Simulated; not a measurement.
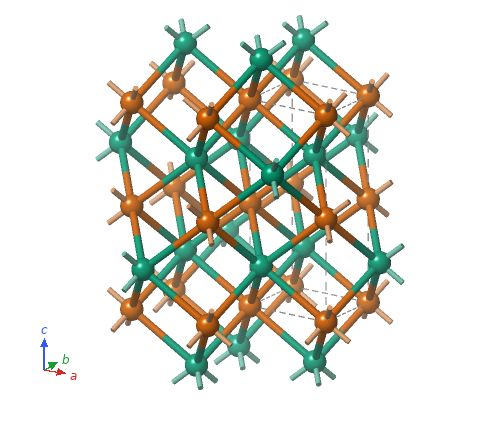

The picture shows a finite piece of the underlying net of a crystal structure, nodes on the atoms' positions. Nodes are coloured by topological kind. Edges to nodes outside the piece are drawn as stubs.

What net is this?

Answer. A binodal (6,6)-connected, three-periodic net. It is the nia net, known from NiAs.

Give point symbol and coordination sequence of each kind of node.

Answer. 6-connected node: 4^9.6^6, sequence 6, 18, 42, 74, 114, 162; 6-connected node: 4^12.6^3, sequence 6, 20, 42, 74, 114, 164.

The net was derived as follows. The compound is AcSb (space group P6_3/mmc, No. 194), taken as the geometry relaxed with the program, DFT PBE, scalar-relativistic, plane waves, PAW; the starting structure was generated, so it need not be a known form of this composition. Bonds are taken as Ac–Sb below 3.8 Å. The graph is simplified in the usual way: terminal and isolated atoms are pruned, two-connected atoms become edges. Ac is a 6-connected node; Sb is a 6-connected node, in the ratio 1:1.

Cost: the PBE elastic-constant run behind this (4 atoms in its input) took 6.7 min of wall time on 2 threads (processor not recorded). The program was a development build.
